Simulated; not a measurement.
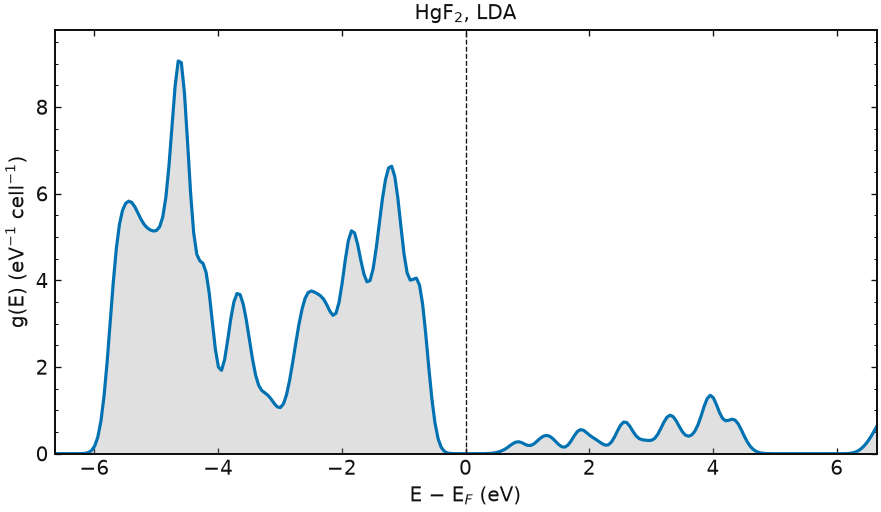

Density of states of HgF2 (slab), 3 atoms in the cell, 2H monolayer type. Method: DFT, LDA, plane waves, PAW, no spin polarisation, 12×12×1 k mesh. Energies are counted from the Fermi level, put mid-gap where there is a gap. The curve is built from the levels of the k mesh with Gaussians 0.3 eV wide, which also blur the band edges.

There is a gap; over the k points computed it is 1.29 eV (indirect; the smallest direct gap is 1.89 eV). The upper group of valence states starts about 5.2 eV under the valence-band top (which lies at −0.6 eV on this axis), with a gap beneath it; it holds about 22 electrons a cell. Within the window shown, the tallest peak of the filled states lies 4.0 eV under the valence-band top, at about 9.1 states per eV and cell.

The atoms aren't at rest in this cell (largest force 0.3 eV/Å), so the relaxed material can differ. Spin-orbit coupling is left out, which matters for Hg.

Timing: the LDA single point behind this (3 atoms in its input) needed 4.2 s of wall time on 2 threads of AMD EPYC 7R13 (Zen 3). Launch command: `dft run input.yaml --threads 2 --pin off --max-ram 20275MiB --backend cpu --events-out ev --progress --plain --runs-dir out`. The host was shared, and the program was a development build.
